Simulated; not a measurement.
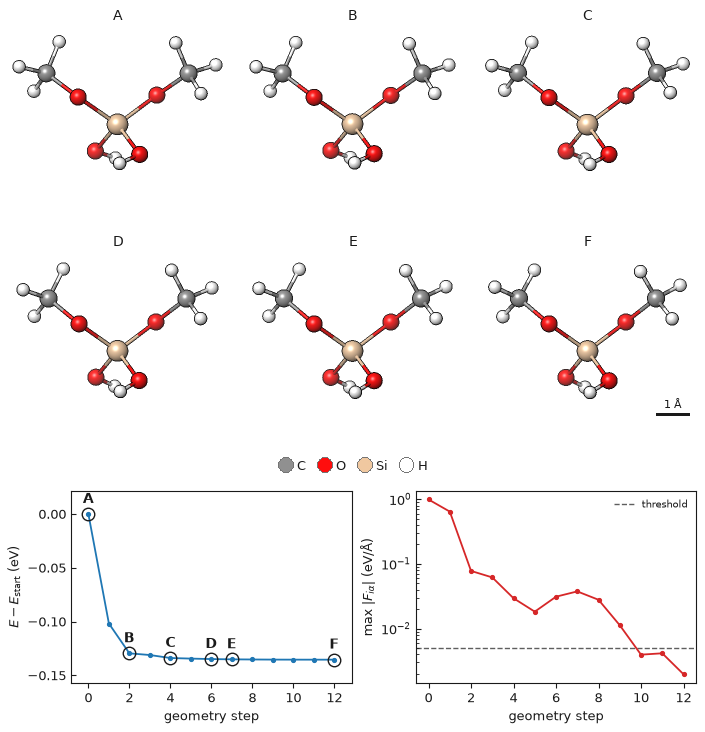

Frames of a relaxation of C2H8O4Si, marked on the history of the run. A ball-and-stick model, seen face on.

The start comes from PBE-D4/def2-SVP.

Theory: RKS PBE0-D4/def2-TZVP. (force threshold 0.005 eV/Å; at most 150 steps)

### Describe the path.

The largest moves after the best rigid fit, 0.25 Å, are those of H atoms. By element the largest moves are H 0.25 Å, C 0.09 Å, O 0.05 Å, Si 0.02 Å. Near-neighbour distances that change, for instance: O–Si 1.663 → 1.630 Å, C–H 1.110 → 1.091 Å, H–O 0.973 → 0.958 Å, C–O 1.418 → 1.412 Å. Bond angles that change, for instance: Si–O–H 113.7° → 116.8°. Over 12 geometry steps the energy falls by 0.135 eV. Largest force component: 0.99 eV/Å at the start, 0.002 eV/Å at the end. From step 0 to 2: H atoms move most (0.06 Å), energy −0.129 eV. From step 2 to 4: H atoms move most (0.05 Å), energy −0.004 eV. From step 4 to 6: H atoms move most (0.07 Å), energy −0.001 eV. From step 6 to 7: H atoms move most (0.05 Å), energy 0.000 eV. From step 7 to 12: H atoms move most (0.05 Å), energy 0.000 eV.

| step | E − E(0), eV | largest force component, eV/Å |
| --- | --- | --- |
| 0 | 0.0000 | 0.9915 |
| 1 | -0.1018 | 0.6439 |
| 2 | -0.1295 | 0.0779 |
| 3 | -0.1310 | 0.0618 |
| 4 | -0.1338 | 0.0294 |
| 5 | -0.1344 | 0.0183 |
| 6 | -0.1348 | 0.0311 |
| 7 | -0.1350 | 0.0376 |
| 8 | -0.1352 | 0.0279 |
| 9 | -0.1353 | 0.0113 |
| 10 | -0.1353 | 0.0039 |
| 11 | -0.1353 | 0.0041 |
| 12 | -0.1354 | 0.0020 |

Time and hardware: the PBE0-D4/def2-TZVP relaxation behind this (15 atoms in its input) took 1.7 min on 4 threads of Arm Neoverse V1. The command was `dft run in.yaml --threads 4 --pin off --events-out ev --progress --plain --max-ram 11315MiB`. The host was shared with other jobs. The program was a development build.
